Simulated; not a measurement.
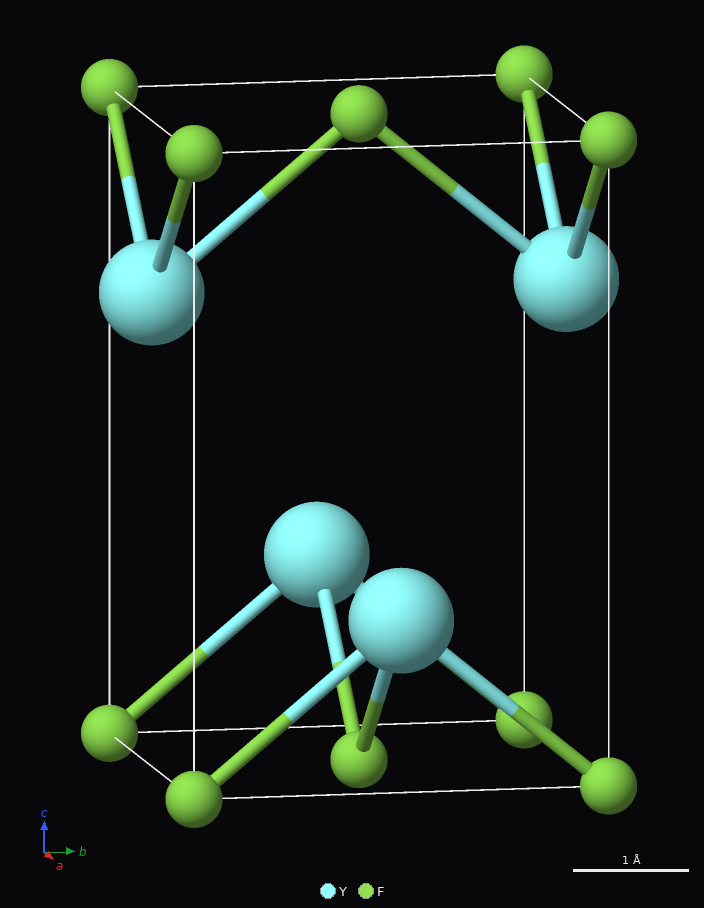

Ball-and-stick drawing of the structure, looking slightly off an axis. Thin lines show the conventional unit cell, with boundary atoms drawn in all their periodic places. Cell: a = 3.71 Å, b = 3.71 Å, c = 5.74 Å, α = 90.00°, β = 90.00°, γ = 90.00°.

The initial geometry was a structure type filled with these elements by a generator (whether the compound takes this form wasn't checked). Earlier steps of the study may have refined or changed the cell and positions. It went into a calculation with the program.

State composition, symmetry and coordination.

It has the composition YF. It belongs to space group P4/nmm (No. 129) and has a primitive tetragonal lattice. It has 4 atoms to the cell (2 Y, 2 F). The Y atoms are each bonded to four F at about 2.4 Å. The coordination shell of F holds four Y in a distorted tetrahedral arrangement at about 2.4 Å. The bonds build YF layers parallel to (001).

Computational set-up: unnamed code, DFT PBE, scalar-relativistic, plane waves, PAW, a 420 eV plane-wave basis, a 12×12×8 grid in reciprocal space, Gaussian smearing of 0.1 eV, no spin polarisation.

Is it conducting or gapped at this level?

A metal: bands cross the Fermi level.

State the Bader charges by element.

Y +0.87 e; F -0.87 e.

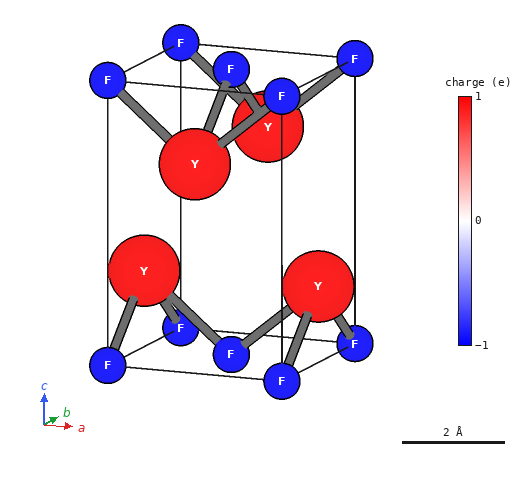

The atoms coloured by those charges. The run's cell of 4 atoms is drawn.

Is the structure in equilibrium?

Yes. All forces vanish to within 0.01 eV/Å. The pressure is 0.0 GPa, close to zero.

The PBE single point behind this (4 atoms in its input) took 61 s of wall time on one thread of Arm Neoverse V2, with a peak memory of 0.55 GiB. Command: `dft run input.yaml --threads 1 --pin off --max-ram 2048MiB --backend cpu --events-out ev --progress --plain --runs-dir out`. The host was shared with other jobs. The program was a development build.
